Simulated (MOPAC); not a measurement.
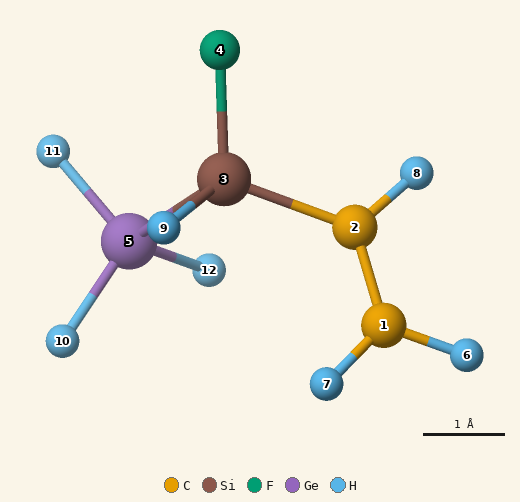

The structure as given in the input (ball-and-stick view, seen at a tilt; atoms are numbered from 1 in the order of the input). Sticks mark near contacts. Bond lengths as drawn: C–C 1.33 Å, C–H 1.10 to 1.11 Å, C–Si 1.74 Å, F–Si 1.61 Å, Ge–H 1.54 to 1.55 Å, Ge–Si 2.37 Å and H–Si 1.45 Å.

Run report: C₂H₇FGeSi, frequency calculation (part 1 of 3)

System: C₂H₇FGeSi.
Method: AM1, closed shell (MOPAC 23.2.5).

The geometry was optimised with AM1.

### Input (c2h7fgesi.mop)
```
AM1 SINGLET FORCE THERMO(200,600,200) THREADS=1 AUX(PRECISION=6)
C2H7FGeSi, AM1

C     -0.478462 +1     0.700919 +1     1.929593 +1
C     -0.784440 +1    -0.280012 +1     1.086131 +1
Si     0.348645 +1    -0.971169 +1    -0.036552 +1
F     -0.037540 +1    -2.483379 +1    -0.440621 +1
Ge     0.423345 +1     0.435607 +1    -1.945579 +1
H     -1.202895 +1     1.133505 +1     2.636644 +1
H      0.524527 +1     1.153923 +1     1.979141 +1
H     -1.816420 +1    -0.677288 +1     1.086834 +1
H      1.718909 +1    -0.905965 +1     0.434426 +1
H      1.657412 +1     1.359752 +1    -1.845786 +1
H      0.536247 +1    -0.442672 +1    -3.212156 +1
H     -0.866321 +1     1.282949 +1    -2.023611 +1
```

Machine: 1 thread of Arm Neoverse V2, 24 GiB of memory available, shared host.

Command:
```bash
mopac c2h7fgesi.mop
```

### Output
```
MOPAC v23.2.5
AM1 CALCULATION RESULTS

 *  AM1        - The AM1 Hamiltonian to be used
 *  SINGLET    - SPIN STATE DEFINED AS A SINGLET
 *  FORCE      - FORCE CALCULATION SPECIFIED
 *  THREADS=1  - MULTI-THREADING NOT USED
 *  AUX        - OUTPUT AUXILIARY INFORMATION
 *  THERMO     - THERMODYNAMIC QUANTITIES TO BE CALCULATED
AM1 SINGLET FORCE THERMO(200,600,200) THREADS=1 AUX(PRECISION=6)
 C2H7FGeSi, AM1

   ATOM   CHEMICAL          X               Y               Z
  NUMBER   SYMBOL      (ANGSTROMS)     (ANGSTROMS)     (ANGSTROMS)

     1       C         -0.47846200  *   0.70091900  *   1.92959300  *
     2       C         -0.78444000  *  -0.28001200  *   1.08613100  *
     3      Si          0.34864500  *  -0.97116900  *  -0.03655200  *
     4       F         -0.03754000  *  -2.48337900  *  -0.44062100  *
     5      Ge          0.42334500  *   0.43560700  *  -1.94557900  *
     6       H         -1.20289500  *   1.13350500  *   2.63664400  *
     7       H          0.52452700  *   1.15392300  *   1.97914100  *
     8       H         -1.81642000  *  -0.67728800  *   1.08683400  *
     9       H          1.71890900  *  -0.90596500  *   0.43442600  *
    10       H          1.65741200  *   1.35975200  *  -1.84578600  *
    11       H          0.53624700  *  -0.44267200  *  -3.21215600  *
    12       H         -0.86632100  *   1.28294900  *  -2.02361100  *

          CARTESIAN COORDINATES

    NO.       ATOM           X           Y           Z

     1         C         -0.4785      0.7009      1.9296
     2         C         -0.7844     -0.2800      1.0861
     3        Si          0.3486     -0.9712     -0.0366
     4         F         -0.0375     -2.4834     -0.4406
     5        Ge          0.4233      0.4356     -1.9456
     6         H         -1.2029      1.1335      2.6366
     7         H          0.5245      1.1539      1.9791
     8         H         -1.8164     -0.6773      1.0868
     9         H          1.7189     -0.9060      0.4344
    10         H          1.6574      1.3598     -1.8458
    11         H          0.5362     -0.4427     -3.2122
    12         H         -0.8663      1.2829     -2.0236

           Empirical Formula: C2 H7 Si F Ge  =    12 atoms

      MOLECULAR POINT GROUP   :   C1

 SINGLET STATE CALCULATION

      RHF CALCULATION, NO. OF DOUBLY OCCUPIED LEVELS = 15

          HEAT OF FORMATION =     -62.532597 KCALS/MOLE

          CARTESIAN COORDINATE DERIVATIVES

   NUMBER  ATOM         X            Y            Z

     1       C      0.067922     0.002733     0.012045
     2       C     -0.051292     0.011073     0.016927
     3      Si      0.052545    -0.030411    -0.006800
     4       F     -0.039899     0.003885    -0.009326
     5      Ge      0.017414     0.003987    -0.002132
     6       H      0.005215    -0.019559    -0.009472
     7       H     -0.016059     0.013670    -0.001121
     8       H     -0.014199     0.011244    -0.007608
     9       H     -0.004105     0.003289     0.004901
    10       H     -0.011507     0.007405    -0.002395
    11       H     -0.011467    -0.004961    -0.000955
    12       H      0.005433    -0.002354     0.005935

 DIPOLE           X         Y         Z       TOTAL
 POINT-CHG.    -2.062    -0.917     3.033     3.781
 HYBRID         0.084    -0.328    -1.439     1.479
 SUM           -1.978    -1.246     1.594     2.829

          GRADIENT NORM =   0.12393

          MOLECULAR WEIGHT =  150.75

          ROTATIONAL CONSTANTS IN CM(-1)

          A =    0.10462087   B =    0.05066098   C =    0.03655719

           PRINCIPAL MOMENTS OF INERTIA IN UNITS OF 10**(-40)*GRAM-CM**2

          A =      267.5637   B =      552.5505   C =      765.7249

          ORIENTATION OF MOLECULE IN FORCE CALCULATION

    NO.       ATOM         X         Y         Z

     1          C      -2.2490   -1.5458    1.0489
     2          C      -0.9196   -1.5458    1.0489
     3         Si       0.0419   -0.0975    1.0489
     4          F       1.5030   -0.3348    1.6877
     5         Ge       0.1979    0.6658   -1.1921
     6          H      -2.8500   -2.4681    1.0478
     7          H      -2.8455   -0.6197    1.0473
     8          H      -0.3894   -2.5162    1.0397
     9          H      -0.6204    1.0180    1.6974
    10          H      -0.8313    1.7963   -1.4149
    11          H       1.6236    1.2086   -1.4393
    12          H      -0.0810   -0.5019   -2.1647

    FIRST DERIVATIVES WILL BE USED IN THE CALCULATION OF SECOND DERIVATIVES

          ESTIMATED TIME TO COMPLETE CALCULATION =        0.56 SECONDS

    FOR POINT-GROUP C1   THERE ARE   1 UNIQUE SYMMETRY FUNCTIONS.

 STEP:   1 TIME =     0.01 SECS, INTEGRAL =      0.01 TIME LEFT: 172799.98
 STEP:   2 TIME =     0.00 SECS, INTEGRAL =      0.01 TIME LEFT: 172799.98
 STEP:   3 TIME =     0.00 SECS, INTEGRAL =      0.01 TIME LEFT: 172799.98
 STEP:   4 TIME =     0.01 SECS, INTEGRAL =      0.02 TIME LEFT: 172799.98
 STEP:   5 TIME =     0.01 SECS, INTEGRAL =      0.02 TIME LEFT: 172799.97
 STEP:   6 TIME =     0.00 SECS, INTEGRAL =      0.02 TIME LEFT: 172799.97
 STEP:   7 TIME =     0.01 SECS, INTEGRAL =      0.03 TIME LEFT: 172799.96
 STEP:   8 TIME =     0.01 SECS, INTEGRAL =      0.04 TIME LEFT: 172799.95
 STEP:   9 TIME =     0.00 SECS, INTEGRAL =      0.04 TIME LEFT: 172799.95
 STEP:  10 TIME =     0.01 SECS, INTEGRAL =      0.05 TIME LEFT: 172799.95
 STEP:  11 TIME =     0.00 SECS, INTEGRAL =      0.05 TIME LEFT: 172799.95
 STEP:  12 TIME =     0.01 SECS, INTEGRAL =      0.05 TIME LEFT: 172799.94
 STEP:  13 TIME =     0.01 SECS, INTEGRAL =      0.06 TIME LEFT: 172799.93
 STEP:  14 TIME =     0.00 SECS, INTEGRAL =      0.06 TIME LEFT: 172799.93
 STEP:  15 TIME =     0.00 SECS, INTEGRAL =      0.06 TIME LEFT: 172799.93
 STEP:  16 TIME =     0.01 SECS, INTEGRAL =      0.07 TIME LEFT: 172799.92
 STEP:  17 TIME =     0.00 SECS, INTEGRAL =      0.07 TIME LEFT: 172799.92
 STEP:  18 TIME =     0.00 SECS, INTEGRAL =      0.07 TIME LEFT: 172799.92
 STEP:  19 TIME =     0.01 SECS, INTEGRAL =      0.08 TIME LEFT: 172799.91
 STEP:  20 TIME =     0.00 SECS, INTEGRAL =      0.08 TIME LEFT: 172799.91
 STEP:  21 TIME =     0.01 SECS, INTEGRAL =      0.09 TIME LEFT: 172799.91
 STEP:  22 TIME =     0.00 SECS, INTEGRAL =      0.09 TIME LEFT: 172799.91
 STEP:  23 TIME =     0.01 SECS, INTEGRAL =      0.09 TIME LEFT: 172799.90
 STEP:  24 TIME =     0.00 SECS, INTEGRAL =      0.09 TIME LEFT: 172799.90
 STEP:  25 TIME =     0.00 SECS, INTEGRAL =      0.09 TIME LEFT: 172799.90
 STEP:  26 TIME =     0.01 SECS, INTEGRAL =      0.10 TIME LEFT: 172799.89
 STEP:  27 TIME =     0.00 SECS, INTEGRAL =      0.10 TIME LEFT: 172799.89
 STEP:  28 TIME =     0.01 SECS, INTEGRAL =      0.11 TIME LEFT: 172799.88
 STEP:  29 TIME =     0.00 SECS, INTEGRAL =      0.11 TIME LEFT: 172799.88
 STEP:  30 TIME =     0.01 SECS, INTEGRAL =      0.12 TIME LEFT: 172799.88
 STEP:  31 TIME =     0.00 SECS, INTEGRAL =      0.12 TIME LEFT: 172799.88
 STEP:  32 TIME =     0.01 SECS, INTEGRAL =      0.12 TIME LEFT: 172799.87
 STEP:  33 TIME =     0.01 SECS, INTEGRAL =      0.13 TIME LEFT: 172799.86
 STEP:  34 TIME =     0.00 SECS, INTEGRAL =      0.13 TIME LEFT: 172799.86
 STEP:  35 TIME =     0.01 SECS, INTEGRAL =      0.14 TIME LEFT: 172799.85
 STEP:  36 TIME =     0.00 SECS, INTEGRAL =      0.14 TIME LEFT: 172799.85

(To convert to Hartree/Bohr^2, multiply by (10^(-21) x N x a0^2)/(4.184 x 627.51) =  0.0642)

           FORCE MATRIX IN MILLIDYNES/ANGSTROM

                  C  1       C  2      Si  3       F  4      Ge  5       H  6
 ------------------------------------------------------------------------------
     C    1  17.557340
     C    2  10.647959  15.900573
    Si    3   0.661284   2.500282  11.929392
     F    4   0.050568   0.341168   8.618799   8.997779
    Ge    5   0.022196   0.209099   0.997155   0.220029   5.695881
     H    6   4.957972   0.724445   0.109691   0.015359   0.016721   5.649787
     H    7   4.934165   0.676651   0.055763   0.006207   0.012707   0.528778
     H    8   0.762097   4.862610   0.470004   0.029906   0.018530   0.086526
     H    9   0.016075   0.219893   2.705968   0.256344   0.131774   0.009499
     H   10   0.003260   0.022721   0.084610   0.025656   2.302821   0.002095
     H   11   0.003801   0.022047   0.085391   0.029127   2.298693   0.001735
     H   12   0.004418   0.028830   0.078354   0.025908   2.302121   0.002935

                  H  7       H  8       H  9       H 10       H 11       H 12
 ------------------------------------------------------------------------------
     H    7   5.601579
     H    8   0.155599   5.540408
     H    9   0.007468   0.028151   2.924414
     H   10   0.002533   0.002231   0.016024   2.277662
     H   11   0.001684   0.002117   0.011359   0.078193   2.275904
     H   12   0.002879   0.004285   0.008356   0.078038   0.078193   2.279254

          HEAT OF FORMATION =     -62.532597 KCALS/MOLE

          ZERO POINT ENERGY      46.679 KCAL/MOL

           NORMAL COORDINATE ANALYSIS (Total motion = 1 Angstrom)

   Root No.       1         2         3         4         5         6         7         8

                 1 A       2 A       3 A       4 A       5 A       6 A       7 A       8 A

                  50.7      55.3     127.6     172.4     191.8     301.0     321.1     342.5

           1    0.0007   -0.0081   -0.0185    0.0174   -0.0084   -0.0227   -0.0450    0.0018
           2   -0.0233   -0.0072   -0.0462    0.0112    0.0572   -0.0063   -0.0320   -0.0027
           3    0.0521    0.0667    0.0173    0.0172   -0.0005   -0.0086   -0.0025   -0.0016
           4    0.0007   -0.0081   -0.0188    0.0172   -0.0067   -0.0211   -0.0439    0.0015
           5   -0.0128   -0.0075   -0.0108   -0.0159   -0.0546   -0.0249    0.0255    0.0176
           6   -0.0182   -0.0198    0.0981    0.0441    0.0097    0.0157   -0.0031    0.0002
           7   -0.0132   -0.0103   -0.0225    0.0352    0.0003   -0.0121    0.0163    0.0062
           8   -0.0032   -0.0057   -0.0070   -0.0263   -0.0594   -0.0258   -0.0071    0.0078
           9   -0.0089   -0.0101   -0.0102   -0.0123   -0.0217    0.0955    0.0054    0.0031
          10   -0.0171   -0.0142   -0.0062   -0.0275    0.0132    0.0384    0.0228    0.0039
          11    0.0106   -0.0053   -0.0109   -0.0462    0.0725    0.0148    0.0231   -0.0035
          12    0.0053   -0.0012   -0.0479    0.1260   -0.0047    0.0003    0.0038    0.0074
          13    0.0091    0.0104    0.0155   -0.0111    0.0009    0.0016    0.0060   -0.0069
          14    0.0052    0.0061    0.0156    0.0209    0.0015    0.0130   -0.0025   -0.0079
          15   -0.0044   -0.0049   -0.0053   -0.0376    0.0076   -0.0368   -0.0018   -0.0036
          16    0.0079   -0.0085    0.0081   -0.0026   -0.0943   -0.0365    0.0084    0.0200
          17   -0.0280   -0.0068   -0.0640    0.0244    0.1140    0.0028   -0.0682   -0.0148
          18    0.0498    0.0646    0.1049    0.0827    0.0204   -0.1236   -0.0280   -0.0334
          19   -0.0065   -0.0077   -0.0461    0.0383    0.0802   -0.0089   -0.1026   -0.0165
          20   -0.0279   -0.0068   -0.0645    0.0247    0.1154    0.0029   -0.0703   -0.0149
          21    0.1185    0.1479   -0.1438   -0.0730   -0.0309    0.0842    0.0251    0.0283
          22    0.0082   -0.0088    0.0027    0.0012   -0.0707   -0.0368   -0.0326    0.0103
          23   -0.0080   -0.0071   -0.0019   -0.0250   -0.0860   -0.0320    0.0282    0.0215
          24   -0.0822   -0.0977    0.2603    0.1362    0.0403   -0.0738   -0.0292   -0.0297
          25   -0.0319   -0.0183    0.0025    0.0188   -0.0685   -0.0102    0.0374    0.0380
          26   -0.0124   -0.0114    0.0151    0.0060   -0.0807   -0.0611    0.0190    0.0373
          27   -0.0122   -0.0083   -0.0225   -0.0804   -0.0490    0.1557   -0.0149   -0.0160
          28    0.1428   -0.1051    0.0327   -0.0467   -0.0011    0.0497   -0.0803    0.0290
          29    0.1371   -0.1097    0.0288    0.0083    0.0115    0.0294   -0.0340    0.0380
          30    0.0466   -0.0589   -0.0174    0.0573    0.0685   -0.1833    0.2437    0.0649
          31    0.0691   -0.0388    0.0280   -0.0399    0.0015    0.0332   -0.0518    0.0584
          32   -0.1705    0.1648    0.0103    0.0652    0.0205   -0.0364    0.0815   -0.0338
          33   -0.0442    0.0598    0.0536   -0.1085    0.0534    0.0336   -0.1550    0.3245
          34   -0.1715    0.1856    0.0396   -0.0414    0.0118    0.0265   -0.0375    0.0728
          35    0.0554   -0.0297    0.0368    0.0527    0.0580   -0.0264    0.0606    0.2095
          36   -0.0128   -0.0122   -0.0375   -0.0681   -0.0632    0.0027   -0.0654   -0.2895

   Root No.       9        10        11        12        13        14        15        16

                 9 A      10 A      11 A      12 A      13 A      14 A      15 A      16 A

                 369.9     519.3     576.8     579.0     580.3     657.5     714.7     760.2

           1    0.0385   -0.0036    0.0025   -0.0021   -0.0004   -0.0029    0.0436    0.0129
           2    0.0249    0.0006    0.0014   -0.0011   -0.0003    0.0012    0.0383    0.0005
           3   -0.0021    0.0119    0.0019   -0.0004    0.0001   -0.0027    0.0005   -0.0003
           4    0.0370   -0.0034    0.0026   -0.0020   -0.0008   -0.0030    0.0366    0.0091
           5   -0.0225    0.0035    0.0058   -0.0010   -0.0009    0.0099    0.1296   -0.0063
           6    0.0113   -0.0619   -0.0107    0.0065   -0.0004    0.0301    0.0022   -0.0031
           7   -0.0337   -0.0007   -0.0021    0.0034    0.0003    0.0096   -0.0249   -0.0197
           8    0.0142    0.0043   -0.0042    0.0009    0.0044    0.0097   -0.0733   -0.0230
           9    0.0255    0.0148    0.0069   -0.0071   -0.0028   -0.0299    0.0074   -0.0101
          10   -0.0219    0.0069    0.0008    0.0009    0.0001   -0.0080   -0.0191   -0.0270
          11   -0.0178    0.0023    0.0001    0.0005    0.0002    0.0002    0.0048    0.0229
          12   -0.0227    0.0019    0.0001    0.0035    0.0004    0.0082   -0.0090    0.0027
          13    0.0071    0.0003   -0.0047   -0.0081   -0.0015    0.0008    0.0002    0.0018
          14   -0.0040   -0.0013   -0.0020    0.0032   -0.0093   -0.0016    0.0009    0.0007
          15   -0.0059   -0.0018   -0.0084    0.0050    0.0071   -0.0030    0.0006    0.0001
          16   -0.0098    0.0008    0.0087   -0.0016   -0.0019    0.0119    0.2201   -0.0138
          17    0.0580   -0.0027   -0.0030   -0.0014    0.0010   -0.0089   -0.0825    0.0196
          18   -0.0340    0.3046    0.0443   -0.0298    0.0026   -0.1156   -0.0028    0.0096
          19    0.0904   -0.0087   -0.0030   -0.0028    0.0012   -0.0194   -0.1181    0.0403
          20    0.0596   -0.0033   -0.0021   -0.0017    0.0005   -0.0101   -0.0712    0.0195
          21    0.0174   -0.2164   -0.0320    0.0217   -0.0026    0.0845    0.0020   -0.0085
          22    0.0349   -0.0023    0.0037   -0.0038    0.0009   -0.0051    0.0511    0.0345
          23   -0.0202    0.0027    0.0056   -0.0017    0.0005    0.0084    0.1243    0.0065
          24   -0.0055    0.0648   -0.0009   -0.0020    0.0005    0.0281    0.0016   -0.0130
          25   -0.0542   -0.0318    0.0195    0.0039    0.0006   -0.0743   -0.0648    0.6414
          26   -0.0085   -0.0952    0.0320   -0.0200   -0.0297   -0.2707   -0.0761    0.2063
          27    0.0352    0.1556   -0.0367    0.0327    0.0600    0.3826   -0.0228    0.2843
          28   -0.0728   -0.0270    0.1761    0.0522    0.2472   -0.0065   -0.0031   -0.0192
          29   -0.0290   -0.0237    0.2107    0.0623    0.1815    0.0080   -0.0115   -0.0193
          30    0.2471    0.0120    0.2420    0.0156   -0.1833    0.0764   -0.0412    0.0009
          31   -0.0383    0.0120   -0.0249    0.0528   -0.1433    0.0083   -0.0038    0.0014
          32    0.0616   -0.0319    0.1124   -0.2665    0.2863    0.0155   -0.0084   -0.0040
          33   -0.1275   -0.0016    0.1371   -0.2373   -0.1677    0.0716   -0.0386   -0.0183
          34   -0.0087    0.0101    0.1437    0.4181    0.0099   -0.0183   -0.0018   -0.0171
          35    0.0790    0.0322   -0.1808   -0.0097    0.1148   -0.0357    0.0113   -0.0023
          36   -0.1017   -0.0462    0.1642   -0.1027   -0.1483    0.0410   -0.0083    0.0102

   Root No.      17        18        19        20        21        22        23        24

                17 A      18 A      19 A      20 A      21 A      22 A      23 A      24 A

                 974.3    1004.7    1092.3    1160.6    1254.8    1398.7    1820.4    1953.9
```

Run time: the MOPAC run behind this (12 atoms in its input) took 0.2 s of wall time on one thread of Arm Neoverse V2. The machine was shared with other jobs.
